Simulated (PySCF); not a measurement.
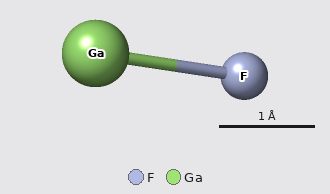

**Figure 1.** The structure as given in the input (ball-and-stick view, seen at a tilt). Sticks mark near contacts. Bond lengths as drawn: F–Ga 1.80 Å.

## Geometry relaxation of GaF

- system: GaF, SMILES [F][Ga]
- method: HF/ccECP-cc-pVTZ, RHF, core potentials ccecp (PySCF 2.14.0)

The geometry comes from this level: GFN2-xTB.

Input file (input.py)
```python
from pyscf import gto
from pyscf.geomopt.geometric_solver import kernel as optimise

mol = gto.M(
    atom='geometry.xyz',
    max_memory=1860,
    verbose=3,
    ecp='ccecp',
    basis='ccecp-cc-pvtz',
    charge=0,
)

hf = mol.RHF()
hf.conv_tol = 1e-10
converged, mol_eq = optimise(hf, maxsteps=60, convergence_set='GAU_TIGHT')
print('converged:', converged)
print(mol_eq.tostring())

hf.reset(mol_eq)
mol = mol_eq
hf.kernel()
if not hf.converged:
    hf = hf.newton().run(hf.mo_coeff, hf.mo_occ)
e_tot = hf.e_tot
print('Final energy', e_tot)
```

File geometry.xyz
```
2

F      0.000000     0.000000     0.000000
Ga     0.000000     0.000000     1.799150
```

Hardware: 1 thread of Arm Neoverse V1, 24 GiB of memory available, shared host.

Run as:
```bash
OMP_NUM_THREADS=1 python input.py
```

The program's output
```
#|     Arguments passed to driver run_optimizer():      |#
convergence_set           GAU_TIGHT
customengine              <pyscf.geomopt.geometric_solver.PySCFEngine object>
maxiter                   60
----------------------------------------------------------
Custom engine selected.
Bonds will be generated from interatomic distances less than 1.20 times sum of covalent radii
6 internal coordinates being used (instead of 6 Cartesians)
Internal coordinate system (atoms numbered from 1):
Distance 1-2
Translation-X 1-2
Translation-Y 1-2
Translation-Z 1-2
Rotation-A 1-2
Rotation-B 1-2
Rotation-C 1-2
<class 'geometric.internal.Distance'> : 1
<class 'geometric.internal.TranslationX'> : 1
<class 'geometric.internal.TranslationY'> : 1
<class 'geometric.internal.TranslationZ'> : 1
<class 'geometric.internal.RotationA'> : 1
<class 'geometric.internal.RotationB'> : 1
<class 'geometric.internal.RotationC'> : 1
> ===== Optimization Info: ====
> Job type: Energy minimization
> Maximum number of optimization cycles: 60
> Initial / maximum trust radius (Angstrom): 0.100 / 0.300
> Convergence Criteria:
> Will converge when all 5 criteria are reached:
>  |Delta-E| < 1.00e-06
>  RMS-Grad  < 1.00e-05
>  Max-Grad  < 1.50e-05
>  RMS-Disp  < 4.00e-05
>  Max-Disp  < 6.00e-05
> === End Optimization Info ===

Geometry optimization cycle 1
Cartesian coordinates (Angstrom)
 Atom        New coordinates             dX        dY        dZ
   F   0.000000   0.000000   0.000000    0.000000  0.000000  0.000000
  Ga   0.000000   0.000000   1.799150    0.000000  0.000000  0.000000

WARN: Mole.unit (angstrom) is changed to Bohr

converged SCF energy = -26.0848769853593
--------------- RHF_Scanner gradients ---------------
         x                y                z
0 F    -0.0000000000     0.0000000000    -0.0216845700
1 Ga     0.0000000000    -0.0000000000     0.0216845700
----------------------------------------------
cycle 1: E = -26.0848769854  dE = -26.0849  norm(grad) = 0.0306666
Step    0 : Gradient = 2.168e-02/2.168e-02 (rms/max) Energy = -26.0848769854
Hessian Eigenvalues: 5.00000e-02 5.00000e-02 5.00000e-02 ... 5.00000e-02 5.00000e-02 2.61837e-01

Geometry optimization cycle 2
Cartesian coordinates (Angstrom)
 Atom        New coordinates             dX        dY        dZ
   F   0.000000  -0.000000   0.021912    0.000000 -0.000000  0.021912
  Ga  -0.000000   0.000000   1.777238   -0.000000  0.000000 -0.021912
converged SCF energy = -26.0860298106386
--------------- RHF_Scanner gradients ---------------
         x                y                z
0 F     0.0000000000     0.0000000000    -0.0055004973
1 Ga    -0.0000000000    -0.0000000000     0.0055004973
----------------------------------------------
cycle 2: E = -26.0860298106  dE = -0.00115283  norm(grad) = 0.00777888
Step    1 : Displace = 2.191e-02/2.191e-02 (rms/max) Trust = 1.000e-01 (=) Grad = 5.500e-03/5.500e-03 (rms/max) E (change) = -26.0860298106 (-1.153e-03) Quality = 1.284
Hessian Eigenvalues: 5.00000e-02 5.00000e-02 5.00000e-02 ... 5.00000e-02 5.00000e-02 1.95420e-01

Geometry optimization cycle 3
Cartesian coordinates (Angstrom)
 Atom        New coordinates             dX        dY        dZ
   F   0.000000  -0.000000   0.029360   -0.000000 -0.000000  0.007447
  Ga  -0.000000   0.000000   1.769790    0.000000  0.000000 -0.007447
converged SCF energy = -26.0860950744078
--------------- RHF_Scanner gradients ---------------
         x                y                z
0 F    -0.0000000000    -0.0000000000     0.0009502593
1 Ga     0.0000000000     0.0000000000    -0.0009502593
----------------------------------------------
cycle 3: E = -26.0860950744  dE = -6.52638e-05  norm(grad) = 0.00134387
Step    2 : Displace = 7.447e-03/7.447e-03 (rms/max) Trust = 1.414e-01 (+) Grad = 9.503e-04/9.503e-04 (rms/max) E (change) = -26.0860950744 (-6.526e-05) Quality = 0.843
Hessian Eigenvalues: 5.00000e-02 5.00000e-02 5.00000e-02 ... 5.00000e-02 5.00000e-02 2.29180e-01

Geometry optimization cycle 4
Cartesian coordinates (Angstrom)
 Atom        New coordinates             dX        dY        dZ
   F   0.000000  -0.000000   0.028263    0.000000  0.000000 -0.001097
  Ga  -0.000000   0.000000   1.770887   -0.000000 -0.000000  0.001097
converged SCF energy = -26.0860969718137
--------------- RHF_Scanner gradients ---------------
         x                y                z
0 F    -0.0000000000    -0.0000000000    -0.0000332834
1 Ga     0.0000000000     0.0000000000     0.0000332834
----------------------------------------------
cycle 4: E = -26.0860969718  dE = -1.89741e-06  norm(grad) = 4.70698e-05
Step    3 : Displace = 1.097e-03/1.097e-03 (rms/max) Trust = 2.000e-01 (+) Grad = 3.328e-05/3.328e-05 (rms/max) E (change) = -26.0860969718 (-1.897e-06) Quality = 0.963
Hessian Eigenvalues: 5.00000e-02 5.00000e-02 5.00000e-02 ... 5.00000e-02 5.00000e-02 2.37207e-01

Geometry optimization cycle 5
Cartesian coordinates (Angstrom)
 Atom        New coordinates             dX        dY        dZ
   F   0.000000   0.000000   0.028300    0.000000  0.000000  0.000037
  Ga  -0.000000  -0.000000   1.770850   -0.000000 -0.000000 -0.000037
converged SCF energy = -26.0860969741386
--------------- RHF_Scanner gradients ---------------
         x                y                z
0 F     0.0000000000     0.0000000000     0.0000000251
1 Ga    -0.0000000000    -0.0000000000    -0.0000000251
----------------------------------------------
cycle 5: E = -26.0860969741  dE = -2.32485e-09  norm(grad) = 3.54647e-08
```

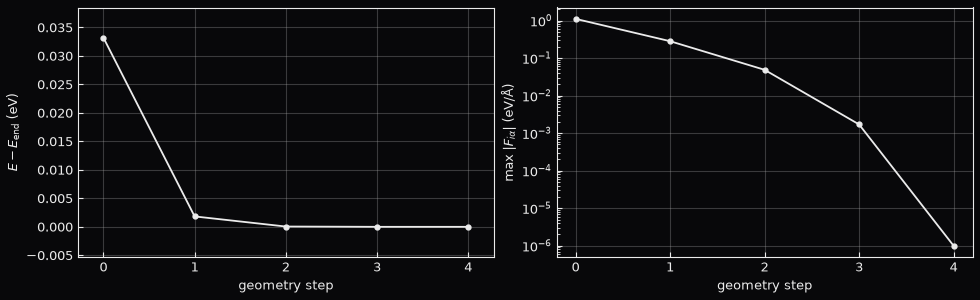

**Figure 2.** Progress of the relaxation, step by step (steps are counted from 0).

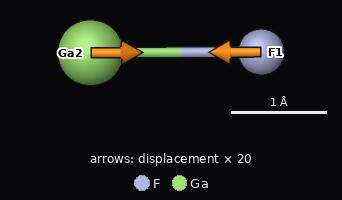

**Figure 3.** The starting structure with the displacements as orange arrows, magnified 20 times (ball-and-stick view, seen at a tilt). The two geometries are laid on each other by the best rigid fit. After 4 geometry steps the energy has fallen by 0.033 eV. The largest force component goes from 1.1 to under 0.0001 eV/Å. The largest moves after the best rigid fit, 0.028 Å, are those of F1 and Ga2. Largest moves by element: F 0.028 Å, Ga 0.028 Å. Among the contacts that change: F1–Ga2 1.799 → 1.743 Å. (Atoms are counted from 1 in the order of the input.)

```
Step    4 : Displace = 3.713e-05/3.713e-05 (rms/max) Trust = 2.828e-01 (+) Grad = 2.508e-08/2.508e-08 (rms/max) E (change) = -26.0860969741 (-2.325e-09) Quality = 0.996
Hessian Eigenvalues: 5.00000e-02 5.00000e-02 5.00000e-02 ... 5.00000e-02 5.00000e-02 2.37207e-01
Converged! =D

converged: True
F           0.00000000        0.00000000        0.02829990
Ga         -0.00000000       -0.00000000        1.77085010
converged SCF energy = -26.0860969741385
Final energy -26.08609697413851
```

Trajectory as extended XYZ (Å, eV, eV/Å), 5 frames, from step=0 to step=4
```
2
Properties=species:S:1:pos:R:3:forces:R:3 step=0 energy=-709.80566
F     0.0000    0.0000    0.0000    0.0000   0.0000   1.1151
Ga    0.0000    0.0000    1.7992    0.0000   0.0000  -1.1151
2
Properties=species:S:1:pos:R:3:forces:R:3 step=1 energy=-709.83703
F     0.0000    0.0000    0.0219    0.0000   0.0000   0.2828
Ga    0.0000    0.0000    1.7772    0.0000   0.0000  -0.2828
2
Properties=species:S:1:pos:R:3:forces:R:3 step=2 energy=-709.83881
F     0.0000    0.0000    0.0294    0.0000   0.0000  -0.0489
Ga    0.0000    0.0000    1.7698    0.0000   0.0000   0.0489
2
Properties=species:S:1:pos:R:3:forces:R:3 step=3 energy=-709.83886
F     0.0000    0.0000    0.0283    0.0000   0.0000   0.0017
Ga    0.0000    0.0000    1.7709    0.0000   0.0000  -0.0017
2
Properties=species:S:1:pos:R:3:forces:R:3 step=4 energy=-709.83886
F     0.0000    0.0000    0.0283    0.0000   0.0000   0.0000
Ga    0.0000    0.0000    1.7709    0.0000   0.0000   0.0000
```

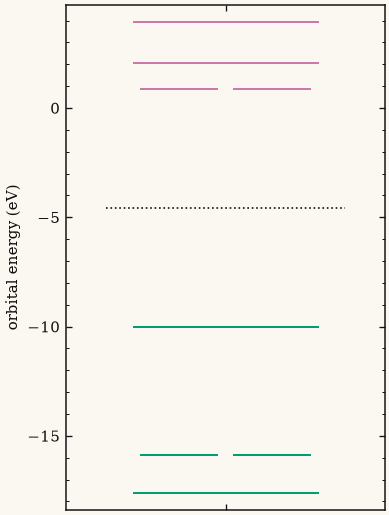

**Figure 4.** Orbital energies near the frontier; the dotted line parts filled from empty levels, and levels within 0.02 eV of each other stand side by side. Highest filled −10.03 eV, lowest empty 0.86 eV, 10.89 eV apart.

Summary

- outcome: converged
- total energy: −26.086097 hartree
- basis functions: 58
- HOMO: −10.03 eV
- LUMO: 0.86 eV
- dipole moment: 2.20 D
- wall time: 20 s
- peak memory: 0.15 GiB
